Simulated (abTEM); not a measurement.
# TiC along [110]: contrast against defocus

TiC (space group Fm3̄m, No. 225), a = 4.336 Å. Simulated picture (abTEM, multislice) for a parallel beam of 200 keV electrons through 12 Å of crystal, with a spherical aberration of 10 µm and a 35 mrad aperture. Underfocus counts as positive. On the right, the intensity at the marked columns in five pictures at separate settings of the focus.

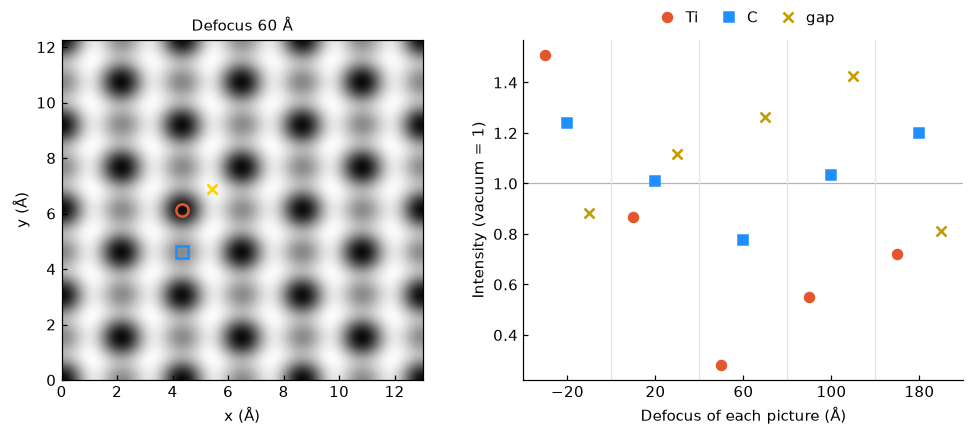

The Ti column is dark at a defocus of 60 Å (0.28 of the vacuum level) and bright at −20 Å (1.51). So a spot's brightness alone doesn't tell whether an atom sits there. In the picture shown, the darkest of these places is the Ti column (0.28) and the brightest the gap (1.26).

Cost of the run (abTEM, HRTEM image, TiC): 4.2 s of wall time on 1 thread of Arm Neoverse V2, shared host.
